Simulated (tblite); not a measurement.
**C$_{2}$H$_{12}$N$_{2}$OSi$_{3}$: geometry relaxation (part 1 of 3)**

The run: geometry relaxation of C$_{2}$H$_{12}$N$_{2}$OSi$_{3}$. Method and program: GFN2-xTB geometry optimisation, gas phase (tblite 0.8.0).

It belongs to a series of runs on one base structure; here: H on Si replaced by NH2.

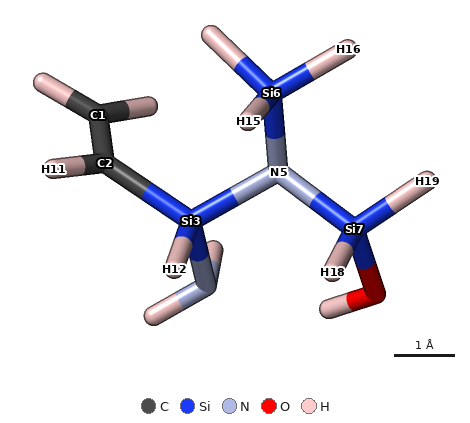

**Figure 1.** The structure as given in the input (stick view, seen at a tilt; atoms are numbered from 1 in the order of the input).

Input
```
{"job": {"kind": "relax", "xc": "GFN2-xTB", "basis": "xTB"}, "charge": 0, "multiplicity": 1}
C      2.874600    -0.023800    -0.055600
C      1.835700     0.122000     0.788200
Si     0.112000     0.511800     0.383500
N      0.211100     2.055700    -0.369900
N     -0.579300    -0.410200    -0.832100
Si    -0.552900    -2.051500    -0.402000
Si    -2.210200    -0.032200    -1.092300
O     -2.242200     1.440700    -1.837400
H      3.866100    -0.263600     0.311000
H      2.743100     0.082500    -1.126100
H      2.010600    -0.009000     1.860300
H     -0.730800     0.636000     1.592100
H      0.689400     2.669400     0.296100
H      0.859400     1.934200    -1.145900
H     -1.250600    -2.270600     0.892300
H     -1.163800    -2.885800    -1.446100
H      0.851100    -2.518800    -0.271300
H     -2.974100     0.014100     0.180000
H     -2.848600    -1.007400    -1.995700
H     -1.505900     2.017100    -1.565300
```

The first line tells a small driver script what to run in tblite; the rest is the geometry in Å.

Command:
```bash
OMP_NUM_THREADS=1 python <driver script> task.json out
```

What the program printed
```
step      E/eV     max force
  0    -695.65578    3.105
  1    -695.93448    1.472
  2    -696.01513    0.966
  3    -696.08162    0.883
  4    -696.19506    0.602
  5    -696.23406    0.475
  6    -696.27317    0.446
  7    -696.30554    0.455
  8    -696.33852    0.456
  9    -696.36874    0.429
 10    -696.40346    0.458
 11    -696.43438    0.404
 12    -696.45557    0.342
 13    -696.46928    0.230
 14    -696.47976    0.208
 15    -696.49059    0.212
 16    -696.50212    0.259
 17    -696.51261    0.240
 18    -696.52179    0.223
 19    -696.53107    0.265
 20    -696.54077    0.228
 21    -696.54856    0.231
 22    -696.55344    0.157
 23    -696.55672    0.115
 24    -696.55971    0.132
 25    -696.56292    0.154
 26    -696.56557    0.118
 27    -696.56737    0.097
 28    -696.56898    0.098
 29    -696.57119    0.113
 30    -696.57396    0.143
 31    -696.57629    0.096
 32    -696.57769    0.097
 33    -696.57867    0.097
 34    -696.57984    0.109
 35    -696.58143    0.125
 36    -696.58296    0.084
 37    -696.58401    0.059
 38    -696.58476    0.057
 39    -696.58562    0.086
 40    -696.58680    0.102
 41    -696.58806    0.091
 42    -696.58914    0.083
 43    -696.59002    0.059
 44    -696.59080    0.067
 45    -696.59158    0.065
 46    -696.59241    0.081
 47    -696.59328    0.076
 48    -696.59412    0.060
 49    -696.59493    0.065
 50    -696.59565    0.061
 51    -696.59627    0.056
 52    -696.59682    0.053
 53    -696.59729    0.051
 54    -696.59762    0.046
 55    -696.59794    0.043
 56    -696.59833    0.041
 57    -696.59875    0.041
 58    -696.59906    0.037
 59    -696.59928    0.037
 60    -696.59951    0.047
 61    -696.59983    0.056
 62    -696.60020    0.044
 63    -696.60055    0.041
 64    -696.60086    0.042
 65    -696.60127    0.052
 66    -696.60190    0.070
 67    -696.60273    0.068
 68    -696.60355    0.067
 69    -696.60431    0.069
 70    -696.60516    0.079
 71    -696.60626    0.103
 72    -696.60770    0.112
 73    -696.60971    0.106
 74    -696.61074    0.090
 75    -696.61186    0.069
 76    -696.61329    0.074
 77    -696.61513    0.088
 78    -696.61653    0.227
 79    -696.61489    0.218
 80    -696.61895    0.078
 81    -696.61983    0.074
 82    -696.62150    0.088
 83    -696.62195    0.057
 84    -696.62233    0.048
 85    -696.62276    0.048
 86    -696.62327    0.042
 87    -696.62353    0.043
 88    -696.62403    0.048
 89    -696.62442    0.052
 90    -696.62480    0.042
 91    -696.62507    0.035
 92    -696.62533    0.035
 93    -696.62565    0.042
 94    -696.62604    0.054
 95    -696.62639    0.050
 96    -696.62660    0.030
 97    -696.62677    0.029
 98    -696.62700    0.035
 99    -696.62733    0.046
100    -696.62777    0.054
101    -696.62818    0.046
102    -696.62847    0.048
103    -696.62871    0.036
104    -696.62899    0.035
105    -696.62931    0.029
106    -696.62947    0.023
107    -696.62959    0.029
108    -696.62968    0.023
109    -696.62981    0.023
110    -696.62998    0.038
111    -696.63012    0.022
112    -696.63023    0.019
113    -696.63032    0.021
114    -696.63044    0.023
115    -696.63060    0.030
116    -696.63076    0.025
117    -696.63089    0.026
118    -696.63098    0.029
119    -696.63106    0.028
120    -696.63116    0.023
121    -696.63127    0.019
122    -696.63137    0.021
123    -696.63143    0.021
124    -696.63150    0.019
125    -696.63159    0.024
126    -696.63174    0.034
127    -696.63194    0.036
128    -696.63216    0.036
129    -696.63234    0.032
130    -696.63248    0.032
131    -696.63260    0.027
132    -696.63273    0.027
133    -696.63287    0.027
134    -696.63306    0.031
135    -696.63330    0.042
136    -696.63361    0.050
137    -696.63400    0.052
138    -696.63447    0.049
139    -696.63495    0.069
140    -696.63560    0.094
141    -696.63637    0.082
142    -696.63793    0.065
143    -696.63855    0.059
144    -696.63921    0.068
145    -696.63956    0.034
146    -696.63990    0.036
147    -696.64039    0.067
148    -696.64082    0.050
149    -696.64139    0.100
150    -696.64196    0.155
151    -696.64269    0.120
152    -696.64336    0.080
153    -696.64379    0.061
154    -696.64417    0.048
155    -696.64447    0.045
156    -696.64474    0.048
157    -696.64500    0.073
158    -696.64531    0.045
159    -696.64574    0.043
160    -696.64595    0.045
161    -696.64619    0.038
162    -696.64643    0.033
163    -696.64665    0.036
164    -696.64694    0.039
165    -696.64716    0.035
166    -696.64726    0.031
167    -696.64735    0.023
168    -696.64742    0.018
169    -696.64757    0.020
170    -696.64768    0.029
171    -696.64779    0.023
172    -696.64786    0.017
173    -696.64791    0.012
174    -696.64794    0.011
175    -696.64797    0.013
176    -696.64799    0.013
177    -696.64801    0.011
178    -696.64803    0.009
```

Trajectory as extended XYZ (Å, eV, eV/Å), 24 of the 179 frames kept, from step=0 to step=178
```
20
Properties=species:S:1:pos:R:3:forces:R:3 step=0 energy=-695.65578
C     2.8746   -0.0238   -0.0556   -0.9730   0.1190   0.8660
C     1.8357    0.1220    0.7882    2.4730  -1.1020   0.2740
Si    0.1120    0.5118    0.3835   -0.6060   1.2440   1.1430
N     0.2111    2.0557   -0.3699    0.6420   1.1080   0.0640
N    -0.5793   -0.4102   -0.8321    0.1530  -1.1860  -0.7090
Si   -0.5529   -2.0515   -0.4020    0.6350  -2.4310   0.3880
Si   -2.2102   -0.0322   -1.0923   -2.3590   1.6000  -1.2310
O    -2.2422    1.4407   -1.8374    0.3640  -0.6280   0.6470
H     3.8661   -0.2636    0.3110   -0.1270   0.1160  -0.1900
H     2.7431    0.0825   -1.1261    0.0810  -0.0620   0.2240
H     2.0106   -0.0090    1.8603    0.2750   0.0110  -0.3480
H    -0.7308    0.6360    1.5921    0.1810   0.0050  -0.0500
H     0.6894    2.6694    0.2961   -0.3750   0.1620  -0.5670
H     0.8594    1.9342   -1.1459   -0.2360   0.4080  -0.0750
H    -1.2506   -2.2706    0.8923    0.1580  -0.0220  -0.2990
H    -1.1638   -2.8858   -1.4461    0.0220   0.2270   0.1150
H     0.8511   -2.5188   -0.2713   -0.3310   0.2870   0.0130
H    -2.9741    0.0141    0.1800    0.1530   0.0070  -0.2480
H    -2.8486   -1.0074   -1.9957    0.2500   0.3510   0.1230
H    -1.5059    2.0171   -1.5653   -0.3780  -0.2140  -0.1380
20
Properties=species:S:1:pos:R:3:forces:R:3 step=8 energy=-696.33852
C     2.8745   -0.0535   -0.0100   -0.0360   0.0210   0.0040
C     1.8717    0.0279    0.8536    0.3720   0.0050  -0.2640
Si    0.1217    0.5445    0.3849    0.2510   0.1390   0.0970
N     0.2483    2.1178   -0.3749   -0.0060   0.0250  -0.1390
N    -0.7007   -0.5279   -0.6948    0.2010   0.0190  -0.1470
Si   -0.5209   -2.2277   -0.3812    0.0110  -0.0500   0.1420
Si   -2.2991    0.0155   -1.1456   -0.2420  -0.1550   0.1240
O    -2.2482    1.4742   -1.8346    0.1050  -0.0870   0.0000
H     3.9002   -0.2438    0.2778   -0.0760  -0.0320   0.0680
H     2.7242    0.0651   -1.0713   -0.0720  -0.0300  -0.0350
H     2.1278   -0.0691    1.8957   -0.1270  -0.1050   0.1890
H    -0.6795    0.6823    1.5991    0.0000   0.2060   0.1760
H     0.6558    2.8358    0.2088   -0.1750  -0.0430   0.0700
H     0.8218    2.0916   -1.2070   -0.0770  -0.0090  -0.1350
H    -1.2346   -2.3900    0.9050    0.1620  -0.3640  -0.1500
H    -1.1906   -2.9355   -1.4857    0.1980   0.0580   0.2090
H     0.9245   -2.5244   -0.2507   -0.3980   0.0340  -0.0790
H    -3.0229    0.0509    0.1368   -0.1830   0.0800  -0.1810
H    -2.8649   -0.9560   -2.0799    0.0910   0.2400  -0.0010
H    -1.5144    2.0328   -1.5620    0.0010   0.0480   0.0500
20
Properties=species:S:1:pos:R:3:forces:R:3 step=15 energy=-696.49059
C     2.9021   -0.0700   -0.0039   -0.0680  -0.0480   0.0190
C     1.9123    0.0044    0.8747    0.0280   0.0640  -0.1410
Si    0.1680    0.5780    0.3953    0.1030   0.0590   0.1660
N     0.2519    2.1304   -0.4188   -0.1310  -0.1170   0.0260
N    -0.7206   -0.5375   -0.6066    0.0070   0.0750   0.1090
Si   -0.5362   -2.2444   -0.3424    0.1170  -0.0780   0.0180
Si   -2.3033    0.0138   -1.1193   -0.2030   0.0440  -0.0400
O    -2.2026    1.4550   -1.8368    0.0650   0.0520  -0.0200
H     3.9326   -0.2707    0.2693   -0.1670  -0.0620  -0.0460
H     2.7043    0.0492   -1.0619    0.1250   0.0490   0.1190
H     2.1436   -0.1473    1.9259   -0.0870   0.0420  -0.1560
H    -0.5988    0.8207    1.6358    0.1070   0.1080  -0.0860
H     0.5474    2.8991    0.1689   -0.0320  -0.1090  -0.1250
H     0.7635    2.1734   -1.2910   -0.0300  -0.0600   0.1330
H    -1.1853   -2.6459    0.9061   -0.0450  -0.0440   0.0840
H    -1.1413   -2.9625   -1.4549   -0.0610   0.0180  -0.1080
H     0.8909   -2.5348   -0.2664    0.0840   0.0300  -0.0010
H    -3.1690    0.1016    0.0680    0.0310  -0.0350  -0.0730
H    -2.8467   -0.8529   -2.1550    0.0970  -0.0310   0.0430
H    -1.5181    2.0509   -1.5232    0.0600   0.0430   0.0790
20
Properties=species:S:1:pos:R:3:forces:R:3 step=23 energy=-696.55672
C     2.9067   -0.0906   -0.0238   -0.0400   0.0400   0.0570
C     1.9114    0.0192    0.8423   -0.0680  -0.0200  -0.0510
Si    0.1601    0.5896    0.4232   -0.0190   0.0890   0.0620
N     0.1719    2.1103   -0.4483    0.0960   0.0020  -0.0030
N    -0.7739   -0.5523   -0.4937    0.0230   0.0700   0.0150
Si   -0.5241   -2.2664   -0.3174    0.0150   0.0280  -0.0210
Si   -2.3099    0.0402   -1.1222   -0.0440  -0.0590   0.0130
O    -2.1387    1.4794   -1.8313   -0.0080  -0.0350   0.0760
H     3.9110   -0.3623    0.2739   -0.0540  -0.0130  -0.0520
H     2.7594    0.0899   -1.0800    0.0280  -0.0290   0.0940
H     2.1096   -0.1646    1.8926    0.0510  -0.0370  -0.0960
H    -0.5194    0.9718    1.6732   -0.0110  -0.0440   0.0270
H     0.4662    2.8936    0.1162   -0.0470   0.0390  -0.0210
H     0.7239    2.1259   -1.2931   -0.0100  -0.0450  -0.0640
H    -1.1574   -2.7688    0.9080    0.0080   0.0180   0.0350
H    -1.1313   -2.9234   -1.4706   -0.0070   0.0050  -0.0510
H     0.9183   -2.5125   -0.2732   -0.0240   0.0290   0.0070
H    -3.2411    0.1078    0.0130    0.0200   0.0200  -0.0490
H    -2.7705   -0.8470   -2.1784    0.0560  -0.0050  -0.0080
H    -1.4775    2.0707   -1.4464    0.0350  -0.0540   0.0280
20
Properties=species:S:1:pos:R:3:forces:R:3 step=31 energy=-696.57629
C     2.8887   -0.0948   -0.0338    0.0380   0.0030   0.0090
C     1.8945    0.0150    0.8306   -0.0190  -0.0140   0.0280
Si    0.1506    0.6180    0.4569   -0.0930   0.0020  -0.0250
N     0.1749    2.1062   -0.4657    0.0040   0.0300  -0.0080
N    -0.7811   -0.5328   -0.4529   -0.0590   0.0160   0.0200
Si   -0.5241   -2.2496   -0.3135    0.0560   0.0570  -0.0390
Si   -2.3150    0.0302   -1.1160    0.0170   0.0020  -0.0180
O    -2.1327    1.4840   -1.7887    0.0070   0.0080   0.0600
H     3.8759   -0.4054    0.2703    0.0790  -0.0400  -0.0150
H     2.7767    0.1086   -1.0868   -0.0850   0.0290   0.0070
H     2.1067   -0.2118    1.8668    0.0060  -0.0340   0.0290
H    -0.5153    0.9980    1.7195    0.0380  -0.0140  -0.0870
H     0.4264    2.9340    0.0526   -0.0010   0.0010  -0.0230
H     0.7169    2.0867   -1.3176    0.0070  -0.0130   0.0180
H    -1.1370   -2.7773    0.9096   -0.0360   0.0020   0.0320
H    -1.1201   -2.8834   -1.4891    0.0080   0.0090   0.0250
H     0.9188   -2.4792   -0.2746    0.0230   0.0000   0.0000
H    -3.2808    0.1071   -0.0148   -0.0090  -0.0580  -0.0170
H    -2.7007   -0.8647   -2.1970    0.0020   0.0100   0.0260
H    -1.4284    2.0218   -1.3917    0.0170   0.0040  -0.0240
20
Properties=species:S:1:pos:R:3:forces:R:3 step=39 energy=-696.58562
C     2.8817   -0.0998   -0.0301   -0.0210  -0.0020  -0.0140
C     1.8915    0.0027    0.8400   -0.0250  -0.0050   0.0220
Si    0.1561    0.6317    0.4585   -0.0830   0.0000   0.0220
N     0.1785    2.1085   -0.4840    0.0440  -0.0160  -0.0120
N    -0.7909   -0.5169   -0.4341   -0.0050  -0.0070  -0.0090
Si   -0.5118   -2.2287   -0.3044    0.0310   0.0000  -0.0470
Si   -2.3249    0.0302   -1.1116    0.0310  -0.0030  -0.0070
O    -2.1389    1.5012   -1.7414   -0.0250   0.0060   0.0230
H     3.8705   -0.4363    0.2446    0.0040  -0.0150  -0.0080
H     2.7410    0.1350   -1.0724    0.0210   0.0350  -0.0420
H     2.0934   -0.2606    1.8690    0.0090  -0.0130   0.0450
H    -0.5098    1.0125    1.7146    0.0160   0.0370  -0.0100
H     0.4089    2.9578    0.0083    0.0070  -0.0290   0.0000
H     0.7288    2.0663   -1.3288    0.0300   0.0300  -0.0130
H    -1.1340   -2.7680    0.9071   -0.0180  -0.0050   0.0660
H    -1.1028   -2.8580   -1.4817   -0.0080  -0.0230  -0.0250
H     0.9318   -2.4573   -0.2764    0.0070   0.0120   0.0190
H    -3.3205    0.0618   -0.0355    0.0110  -0.0350  -0.0110
H    -2.6673   -0.8704   -2.2037   -0.0060   0.0280   0.0060
H    -1.3862    1.9991   -1.3741   -0.0210   0.0070  -0.0030
```

The GFN2-xTB geometry optimisation behind this (20 atoms in its input) took 1.9 s of wall time on one thread of Arm Neoverse V1, with a peak memory of 0.18 GiB. The host was shared with other jobs.
